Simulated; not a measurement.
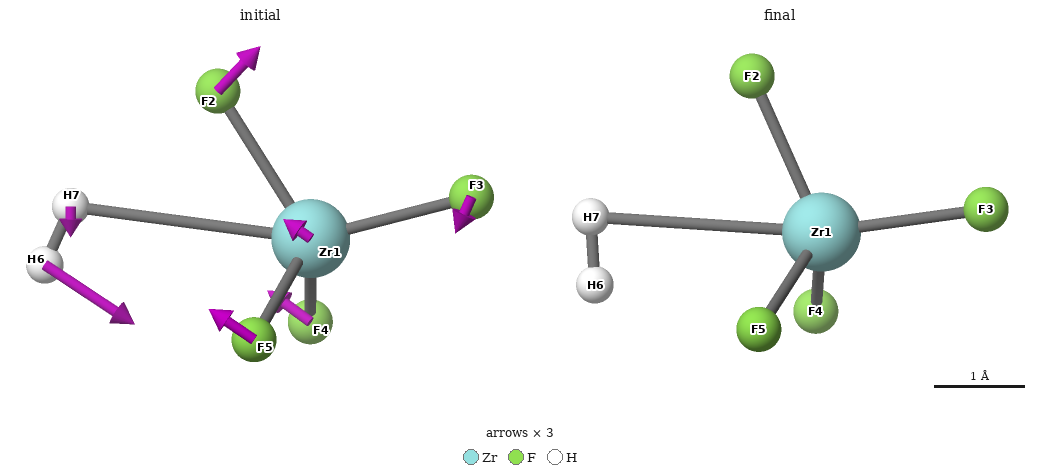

The structure of ZrH2F4 before (left) and after (right) a relaxation, at one scale. The purple arrows give the displacements, magnified 3 times.

A ball-and-stick model, seen at a tilt.

The run was meant to prepare an end point of a later path (reaction) calculation, from a guessed geometry; whether the relaxed structure still is that end point isn't judged here.

Theory: RKS r2SCANh-D4/def2-SVP. Settings: no spin polarisation; force threshold 0.03 eV/Å; at most 50 steps.

Q: What changed between the two?

A: H6 moves most after the best rigid fit: 0.41 Å. Largest moves by element: H 0.41 Å, F 0.24 Å, Zr 0.13 Å. Some distances before and after: Zr1–H7 2.752 → 2.632 Å, Zr1–F2 1.946 → 1.905 Å, H6–H7 0.718 → 0.759 Å, Zr1–F4 1.896 → 1.901 Å. The energy falls by 11.4 kJ/mol in 9 accepted moves (10 points after the start). The largest force component goes from 1.4 to 0.0016 eV/Å. The line search rejected the trial step at point 8 of the run, counted from 0. The forces were under the threshold at step 7 (counted from 0), but the run went on from there.

Timing: the r2SCANh-D4/def2-SVP relaxation behind this (7 atoms in its input) took 27 s (wall time) on 4 threads of Arm Neoverse V1, with a peak memory of 0.24 GiB. The command was `dft run input.yaml --threads 4 --pin off --max-ram 5120MiB --backend cpu --events-out ev --progress --plain --runs-dir out`. The host was shared, and the program was a development build.
